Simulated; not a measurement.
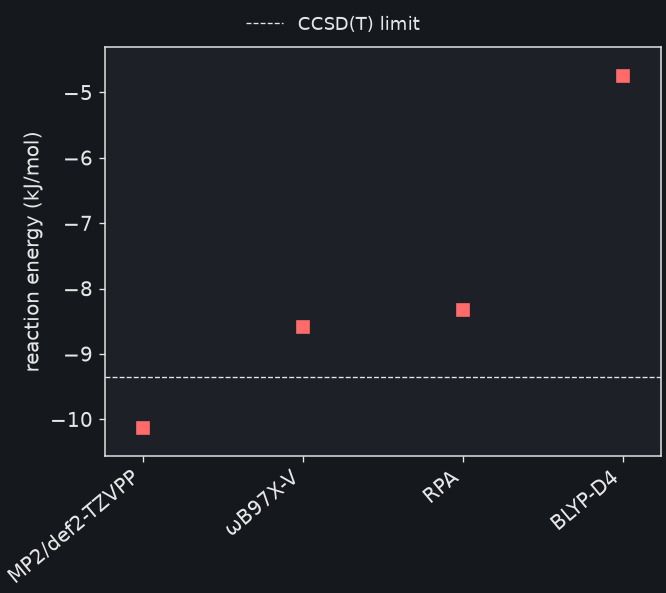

Electronic reaction energy of MgNH₂Cl ([NH2][Mg][Cl]) + HBr (Br) → MgNH₂Br ([NH2][Mg][Br]) + HCl (Cl) (SMILES in brackets) at several levels (functionals in def2-TZVPP unless a basis is named), isolated molecules at PBE0-D4 triple-zeta geometries, minima by their frequencies, no zero-point or thermal terms. The line is frozen-core CCSD(T) at the basis limit (MP2 extrapolated from triple and quadruple zeta, plus CCSD(T) less MP2 in a smaller set). RPA holds a correlation term that converges slowly with the basis, so part of the distance to the limit is basis error. The distance of MP2/def2-TZVPP to the limit includes basis error.

> What do zero-point energy and temperature add?

Zero-point change 1.2 kJ/mol; at 298.15 K and 1 bar the CCSD(T) limit plus thermal terms gives an enthalpy of reaction of −7.8 and a free energy of −7.7 kJ/mol (harmonic PBE0-D4 modes, ideal gas).

> Give the values.

```
         level  kJ/mol  less CCSD(T) limit
MP2/def2-TZVPP   −10.1                −0.8
       ωB97X-V    −8.6                 0.8
           RPA    −8.3                 1.0
       BLYP-D4    −4.7                 4.6
 CCSD(T) limit    −9.4                 0.0
```

Caveats: no scalar relativity up to krypton; outer-core shells are correlated without core-valence functions, which makes the correlated values less sure.
